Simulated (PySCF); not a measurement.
**NMR shielding calculation, with input and output: C₅H₃BF₂**

System: C₅H₃BF₂.
Method: GIAO HF/pcSseg-1 NMR shielding, non-relativistic, gas phase (PySCF 2.14.0).

The geometry comes from this level: GFN2-xTB. It belongs to a series of runs on one base structure; here: HF/pcSseg-1; level_shift 0.1. Figures and captions count atoms from 1; the log counts them from 0 in places.

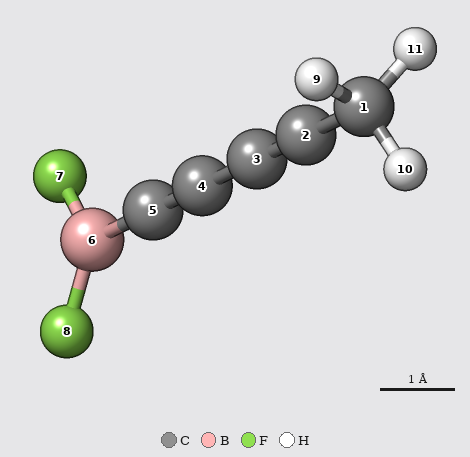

**Figure 1.** The input geometry (ball-and-stick view, seen at a tilt; atoms are numbered from 1 in the order of the input). Bond lengths as drawn: B–C 1.50 Å, B–F 1.32 Å, C–C 1.21 to 1.44 Å and C–H 1.09 Å.

### Input
```
{"job": {"kind": "nmr", "xc": "HF", "basis": "pcSseg-1", "pop": false, "scf": {"level_shift": 0.1}}, "charge": 0, "multiplicity": 1}
C     -3.053338     0.029383    -0.399412
C     -1.623407     0.015407    -0.253906
C     -0.420583     0.004627    -0.131201
C      0.925096    -0.008564     0.005141
C      2.134930    -0.022406     0.126854
B      3.630294    -0.036158     0.278418
F      4.284977     0.866445     0.987107
F      4.398911    -0.950919    -0.285384
H     -3.338611     0.737526    -1.177760
H     -3.412410    -0.962615    -0.674584
H     -3.520436     0.329944     0.538684
```

The first line tells a small driver script what to run in PySCF; the rest is the geometry in Å.

Launch command:
```bash
OMP_NUM_THREADS=1 python <driver script> task.json out
```

### What the program printed
```
final grid: 106576 points
cycle   1  E = -414.4649007787  dE =  1.830e+00  |g| = 7.521e-01  |ddm| = 4.047e+00
cycle   2  E = -414.5972861067  dE = -1.324e-01  |g| = 3.286e-01  |ddm| = 7.669e-01
cycle   3  E = -414.6156851758  dE = -1.840e-02  |g| = 7.641e-02  |ddm| = 2.638e-01
cycle   4  E = -414.6178563237  dE = -2.171e-03  |g| = 2.073e-02  |ddm| = 1.212e-01
cycle   5  E = -414.6180759098  dE = -2.196e-04  |g| = 8.075e-03  |ddm| = 3.883e-02
cycle   6  E = -414.6181106941  dE = -3.478e-05  |g| = 3.653e-03  |ddm| = 1.527e-02
cycle   7  E = -414.6181237121  dE = -1.302e-05  |g| = 1.896e-03  |ddm| = 8.465e-03
cycle   8  E = -414.6181294178  dE = -5.706e-06  |g| = 1.281e-03  |ddm| = 4.315e-03
cycle   9  E = -414.6181330000  dE = -3.582e-06  |g| = 7.818e-04  |ddm| = 3.774e-03
cycle  10  E = -414.6181345697  dE = -1.570e-06  |g| = 3.519e-04  |ddm| = 2.950e-03
cycle  11  E = -414.6181349532  dE = -3.835e-07  |g| = 1.508e-04  |ddm| = 1.691e-03
cycle  12  E = -414.6181350106  dE = -5.737e-08  |g| = 6.706e-05  |ddm| = 6.581e-04
cycle  13  E = -414.6181350200  dE = -9.436e-09  |g| = 3.066e-05  |ddm| = 2.662e-04
cycle  14  E = -414.6181350215  dE = -1.539e-09  |g| = 1.311e-05  |ddm| = 1.029e-04
cycle  15  E = -414.6181350218  dE = -2.595e-10  |g| = 6.158e-06  |ddm| = 3.947e-05
level shift removed, Fock matrix diagonalised once more
converged SCF energy = -414.6181350218

GIAO shielding tensors (ppm)
atom      isotropic    diamagn.    paramagn.     s11        s22        s33       span
  0 C      189.284     249.964     -60.680    182.932    183.620    201.300     18.368
  1 C      101.736     270.223    -168.487      3.065     18.828    283.314    280.249
  2 C      123.484     246.772    -123.289     45.289     49.949    275.213    229.924
  3 C       89.948     253.373    -163.425     -1.965     20.843    250.966    252.931
  4 C      122.006     263.514    -141.508     24.568     46.235    295.215    270.647
  5 B       97.090     192.802     -95.712     84.151     97.683    109.435     25.284
  6 F      293.492     466.833    -173.340    137.918    351.875    390.684    252.766
  7 F      293.638     466.595    -172.957    138.155    351.939    390.819    252.665
  8 H       29.906      28.391       1.515     24.608     27.842     37.268     12.660
  9 H       29.892      28.471       1.421     24.479     27.887     37.309     12.830
 10 H       29.897      28.630       1.267     24.513     27.881     37.297     12.784
```

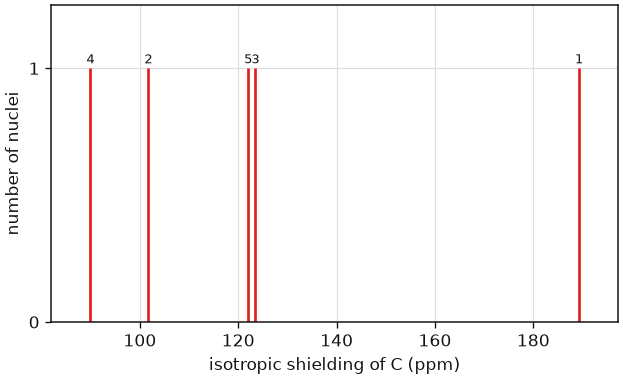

**Figure 2.** Isotropic shieldings of the carbon nuclei in this fixed geometry, labelled by atom number; shielding grows to the right, so chemical shift grows to the left. The least shielded is C4 (89.9 ppm), the most shielded C1 (189.3 ppm).

### Key numbers

| quantity | value |
| --- | --- |
| outcome | converged |
| total energy | −414.618135 hartree |
| HOMO | −10.05 eV |
| LUMO | 1.56 eV |
| dipole moment | 4.60 D |
| isotropic shielding, C | 89.9 to 189.3 ppm |
| isotropic shielding, B | 97.1 ppm |
| isotropic shielding, F | 293.5 to 293.6 ppm |
| isotropic shielding, H | 29.9 ppm |
| hardware | 1 CPU thread, shared host |
| wall time | 7.8 s |
| peak memory | 0.69 GiB |

### Remarks

Settings chosen away from the usual ones: HF/pcSseg-1; level_shift 0.1.

Hardware: one thread of Arm Neoverse V1. The machine was shared with other jobs.
